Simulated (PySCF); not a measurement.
# GeHF (SMILES [F][GeH]): MP2/pcseg-0

Aim: the vertical singlet–triplet gap of GeHF at MP2/pcseg-0, from 2 runs. Input form: a Python script.

The results are computed with PySCF 2.14.0.

## (1) Starting point

The species is GeHF (3 atoms), meant as a singlet with charge 0. As SMILES, `[F][GeH]`. Geometry: relaxed at PBE0-D4/def2-TZVP.

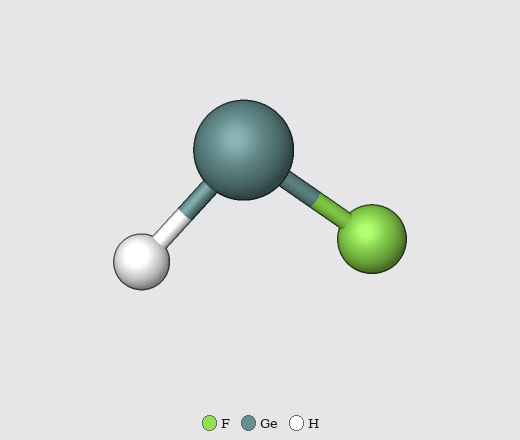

The structure, seen from a chosen angle (fluorine green, germanium teal, hydrogen white).

## (2) A single-point energy at MP2/pcseg-0

File calc.py:

```python
from pyscf import gto, mp

system = gto.Mole()
system.atom = '''
F      1.270085     1.913537     0.887604
Ge    -1.243251     0.368875    -0.634192
H     -0.047621    -2.405054    -0.278546
'''
system.max_memory = 1860
system.basis = 'pcseg-0'
system.verbose = 3
system.unit = 'bohr'
system.charge = 0
system.spin = 0
system.build()

myscf = system.RHF()
myscf.conv_tol = 1e-10
myscf.kernel()
if not myscf.converged:
    myscf = myscf.newton().run(myscf.mo_coeff, myscf.mo_occ)

pt = mp.MP2(myscf, frozen=10).run()
etot = pt.e_tot
print('E(%s) = %.9f' % ('MP2', etot))
```

The run is started by

```sh
$ OMP_NUM_THREADS=1 python calc.py
```

Output:

```text
converged SCF energy = -2172.45353116819
E(RMP2) = -2172.62822389083  E_corr = -0.174692722640404
E(SCS-RMP2) = -2172.62722796147  E_corr = -0.173696793286069
E(MP2) = -2172.628223891
```

It took 1.1 s on 1 thread of Intel Xeon Platinum 8488C (Sapphire Rapids), shared host; peak memory 0.12 GiB.

## (3) The triplet, same level

File start.xyz:

```xyz
3
FGeH
F      0.672100     1.012600     0.469700
Ge    -0.657900     0.195200    -0.335600
H     -0.025200    -1.272700    -0.147400
```

File run.py:

```python
from pyscf import gto, mp

system = gto.M(
    atom='start.xyz',
    basis='pcseg-0',
    max_memory=1860,
    charge=0,
    spin=2,
    verbose=3,
)

mf = system.UHF()
mf.conv_tol = 1e-10
mf.kernel()
if not mf.converged:
    mf = mf.newton().run(mf.mo_coeff, mf.mo_occ)

pt = mp.MP2(mf, frozen=10).run()
e_final = pt.e_tot
print('E(%s) = %.9f' % ('MP2', e_final))
```

The run is started by

```sh
$ OMP_NUM_THREADS=1 python run.py
```

Output:

```text
WARN: HOMO -0.0454470276779175 >= LUMO -0.231323784925583

converged SCF energy = -2172.39490501441  <S^2> = 2.0116811  2S+1 = 3.0077773
E(UMP2) = -2172.5579555214  E_corr = -0.163050506996003
E(SCS-UMP2) = -2172.55500446183  E_corr = -0.160099447420988
E(MP2) = -2172.557955521
```

Wall time 0.85 s (1 thread of Intel Xeon Platinum 8488C (Sapphire Rapids), shared host); peak memory 0.12 GiB.

## (4) What came out

At MP2/pcseg-0, 10 core orbitals frozen:

```
                                                           quantity           value
                                              singlet: total energy  -2172.62822 Eh
                      singlet: dipole moment (Hartree–Fock density)          2.37 D
                       singlet: HOMO energy (Hartree–Fock orbitals)        -9.79 eV
                       singlet: LUMO energy (Hartree–Fock orbitals)         0.29 eV
                     singlet: HOMO–LUMO gap (Hartree–Fock orbitals)        10.08 eV
              singlet: correlation energy (10 core orbitals frozen)      -174.7 mEh
                                              triplet: total energy  -2172.55796 Eh
                      triplet: dipole moment (Hartree–Fock density)          3.31 D
triplet: HOMO energy (Hartree–Fock orbitals) (highest over α and β)        -8.09 eV
 triplet: LUMO energy (Hartree–Fock orbitals) (lowest over α and β)        -1.18 eV
              triplet: correlation energy (10 core orbitals frozen)      -163.1 mEh
                         triplet: ⟨S²⟩ of the reference determinant           2.012
                   vertical energy of the triplet above the singlet        1.912 eV
```

In words: At this shape the triplet lies 1.91 eV (184 kJ/mol) above the singlet. Mulliken charges (singlet) of the mean-field density run from -0.64 on F1 to +0.87 on Ge2; they depend strongly on the basis.
